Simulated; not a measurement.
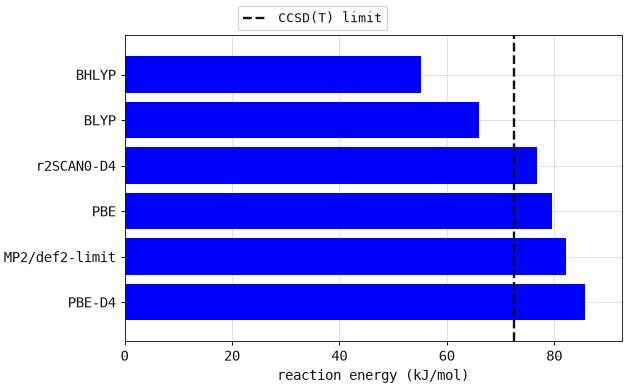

Electronic reaction energy of CH₄BClS (CSBCl) + H₂ ([H][H]) → BH₂Cl (BCl) + CH₄S (CS) (SMILES in brackets) at several levels (functionals in def2-TZVPP unless a basis is named), isolated molecules at PBE0-D4 triple-zeta geometries, minima by their frequencies, no zero-point or thermal terms. The line is frozen-core CCSD(T) at the basis limit (MP2 extrapolated from triple and quadruple zeta, plus CCSD(T) less MP2 in a smaller set). No dispersion term is added to BHLYP, BLYP and PBE.

What range do the values span, the line included?

Answer. From 55.2 kJ/mol (BHLYP) to 85.7 kJ/mol (PBE-D4).

Which level comes closest to the line (CCSD(T) limit), and which misses most?

Answer. Closest r2SCAN0-D4 (76.7 kJ/mol), against 72.5 kJ/mol; farthest BHLYP (55.2 kJ/mol).

Caveats: one conformer of each flexible molecule.
